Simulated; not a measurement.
# Frequency calculation, with input and output: InNH3Cl

InNH3Cl, SMILES [NH2][InH][Cl], computed with HF/3-21G, RHF.

The geometry was optimised with HF/3-21G. Figures and captions count atoms from 1; the log counts them from 0 in places.

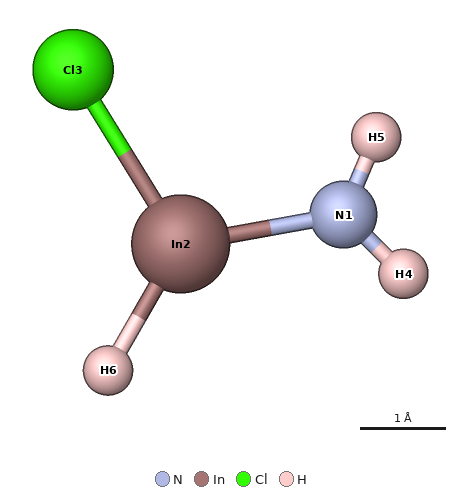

The input geometry (ball-and-stick view, seen on its broad side; atoms are numbered from 1 in the order of the input). Sticks mark near contacts.

Key numbers:

```tsv
quantity	value
outcome	converged
total energy	−6228.351138 hartree
basis functions	61
largest force	0.001 eV/Å
zero-point energy	0.034220 hartree
dipole moment	4.83 D
wavenumbers, lowest and highest	129 and 3799 cm⁻¹
hardware	1 thread of Intel Xeon (Sapphire Rapids), 16 GiB of memory available, shared host
wall time	60 s
peak memory	0.16 GiB
```

Input file:
```yaml
crystal:
  periodic: [false, false, false]
  atoms:
    - {symbol: "N", position_ang: [-0.953065, 0.114365, -0.626966]}
    - {symbol: In, position_ang: [0.780504, 0.138270, 0.331457]}
    - {symbol: Cl, position_ang: [1.043004, -1.828177, 1.737313]}
    - {symbol: H, position_ang: [-1.272814, 0.823173, -1.260207]}
    - {symbol: H, position_ang: [-1.628947, -0.621458, -0.535682]}
    - {symbol: H, position_ang: [2.073317, 1.309827, 0.307884]}
basis:
  gaussian:
    orbitals: 3-21G.json
hamiltonian:
  xc: hf
phonons:
  temperatures: {t_min: 298.15, t_max: 298.15, t_step: 1}
```

Launch command:
```bash
dft run job.yaml --threads 1 --pin off --max-ram 3480MiB --events-out events.jsonl --progress --plain --runs-dir runs
```

What the program printed:
```
Functional definition: HF
  name "HF"
  exchange = exact_x
  correlation = 0
811 factors; integrals over basis functions are off by at most 3.0e-4 eV
mean field evaluation 1: about -169479.7746 eV, gradient 3.2e1 eV
mean field evaluation 2: about -169479.7863 eV, gradient 3.2e1 eV
mean field evaluation 4: about -169482.0523 eV, gradient 2.1e0 eV
mean field evaluation 8: about -169482.0685 eV, gradient 7.2e-5 eV
mean field -169482.06848912 eV, -6228.3511379032 hartree, gradient 1.2e-5 eV, S^2 0.000000; 0 other end points of the search recorded, 0 dependent functions left out
the calculation of the forces begins
reference -169482.06848912 eV, -6228.3511379032 hartree; 38, 38 occupied and 23, 23 virtual orbitals, 811 factors
these checks for a lower state are left out or cut short: stability, starts, cluster_reference, orbital_swaps, neighbouring_geometries, increment
811 factors; integrals over basis functions are off by at most 3.0e-4 eV
mean field evaluation 16: about -169482.0683 eV, gradient 1.4e-4 eV
mean field -169482.06832395 eV, -6228.3511318332 hartree, gradient 2.2e-6 eV, S^2 0.000000; 0 other end points of the search recorded, 0 dependent functions left out
[... from here on the field's lines of each further geometry are left out, up to the last ...]
the calculation of the forces begins
reference -169482.06848655 eV, -6228.3511378087 hartree; 38, 38 occupied and 23, 23 virtual orbitals, 811 factors
these checks for a lower state are left out or cut short: stability, starts, cluster_reference, orbital_swaps, neighbouring_geometries, increment
811 factors; integrals over basis functions are off by at most 3.0e-4 eV
mean field evaluation 256: about -169482.0685 eV, gradient 5.2e-6 eV
mean field -169482.06848710 eV, -6228.3511378288 hartree, gradient 9.7e-6 eV, S^2 0.000000; 0 other end points of the search recorded, 0 dependent functions left out
the calculation of the forces begins
reference -169482.06848710 eV, -6228.3511378288 hartree; 38, 38 occupied and 23, 23 virtual orbitals, 811 factors
Total energy: -169482.06848912 eV, -6228.3511379032 hartree
Atom 0 at    -0.953065     0.114365    -0.626966 Å, force     0.000888    -0.000112     0.000558 eV/Å
Atom 1 at     0.780504     0.138270     0.331457 Å, force    -0.000528    -0.000004    -0.000293 eV/Å
Atom 2 at     1.043004    -1.828177     1.737313 Å, force    -0.000186    -0.000008    -0.000092 eV/Å
Atom 3 at    -1.272814     0.823173    -1.260207 Å, force    -0.000025     0.000023    -0.000009 eV/Å
Atom 4 at    -1.628947    -0.621458    -0.535682 Å, force    -0.000098    -0.000018    -0.000053 eV/Å
Atom 5 at     2.073317     1.309827     0.307884 Å, force    -0.000050     0.000119    -0.000110 eV/Å
Dipole moment:    -0.283715     0.732082    -0.627854 e Å
Vibrations: 128.83 307.11 347.48 406.23 515.83 627.95 726.10 790.85 1758.43 1913.40 3699.42 3799.14 cm⁻¹, zero-point energy 0.931169 eV
```

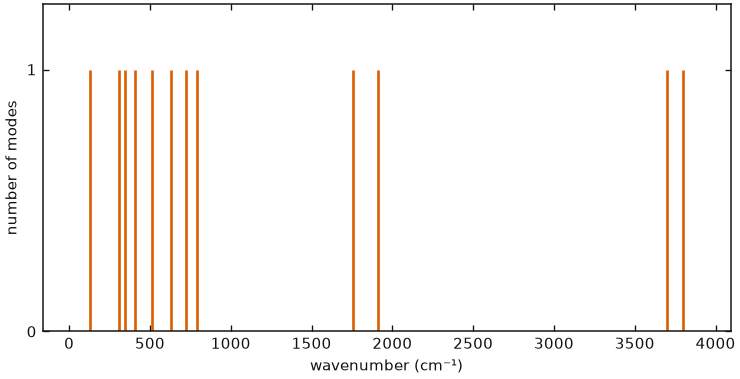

Harmonic vibrational wavenumbers from the force constants; neighbouring modes closer than 17 cm⁻¹ are counted in one stick. 12 modes from 129 to 3799 cm⁻¹, none imaginary.
